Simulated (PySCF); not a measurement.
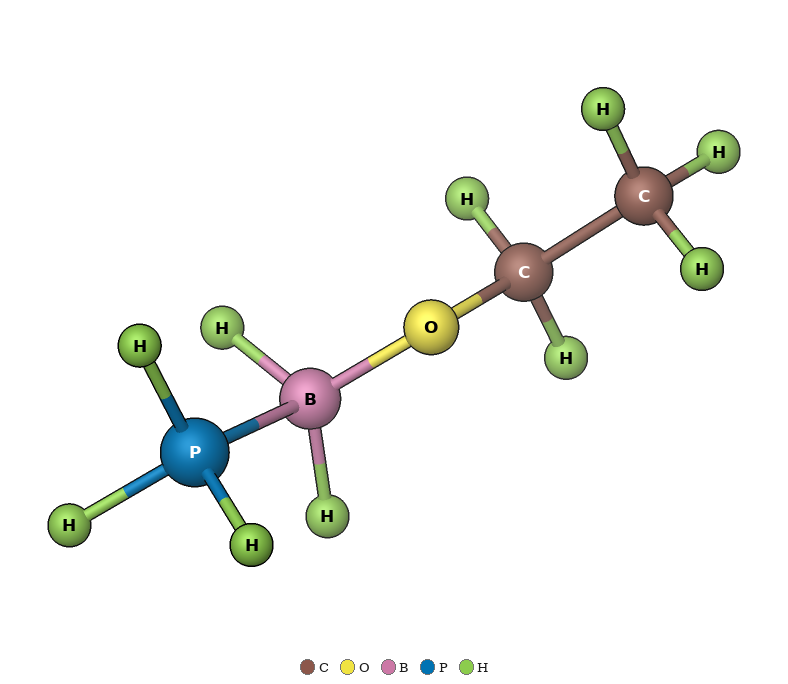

Computed geometry: PBE0-D3(BJ)/def2-SVP optimisation. No frequency run is at hand to confirm it as a minimum. Method: B3LYP/def2-SVPD in acetone (IEF-PCM) (PySCF 2.14.0). Excitations: vertical, linear response.

Predict the main results.

The species is C2H10BOP (`CCO[BH2-][PH3+]`).
- dipole moment: 4.48 D
- HOMO energy (Kohn–Sham orbital): −6.60 eV
- LUMO energy (Kohn–Sham orbital): 0.25 eV
- HOMO–LUMO gap: 6.86 eV
- mean static polarisability: 103.1 bohr³
- lowest vertical singlet excitation: 5.88 eV
- its oscillator strength: 0.013
- brightest of the 6 lowest singlets: 7.09 eV
- its oscillator strength: 0.05

The TDDFT B3LYP/def2-SVPD run behind this (15 atoms in its input) took 22 s of wall time on one thread of Intel Xeon Platinum 8259CL, with a peak memory of 0.88 GiB. The host was shared, so the time is rough.
